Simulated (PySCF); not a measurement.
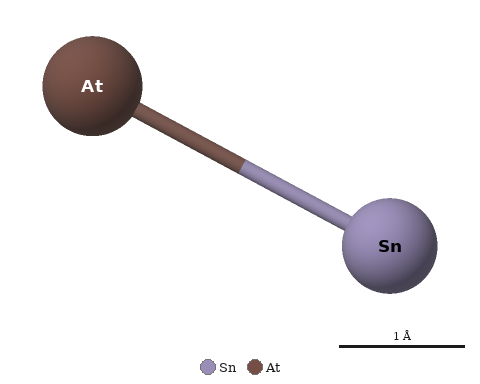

A diatomic species, drawn at its r2SCAN/def2-SVP bond length. State: charge +1, singlet. Program: PySCF 2.14.0; Sn def2-SVP with ECP28, At def2-SVP with ECP60; scalar-relativistic core potentials.

Give the equilibrium distance, the harmonic wavenumber and the dissociation energy to ground-configuration atoms with BLYP/def2-SVP; CCSD/def2-SVP; HF/def2-SVP; MP2/def2-SVP; PBE/def2-SVP; PBE0/def2-SVP; SCS-MP2/def2-SVP; r2SCAN/def2-SVP; r2SCAN0/def2-SVP.

The species is SnAt(+).

| level | r_e (Å) | ω_e (cm⁻¹) | D_e (eV) |
| --- | --- | --- | --- |
| BLYP/def2-SVP | 2.753 | 191 | 3.47 |
| CCSD/def2-SVP | 2.710 | 209 | 2.85 |
| HF/def2-SVP | 2.699 | 211 | 1.85 |
| MP2/def2-SVP | 2.701 | 214 | 3.06 |
| PBE/def2-SVP | 2.722 | 200 | 3.65 |
| PBE0/def2-SVP | 2.693 | 210 | 3.35 |
| SCS-MP2/def2-SVP | 2.707 | 212 | 2.90 |
| r2SCAN/def2-SVP | 2.700 | 207 | 3.46 |
| r2SCAN0/def2-SVP | 2.681 | 214 | 3.22 |

The run warned: large T1 diagnostic.
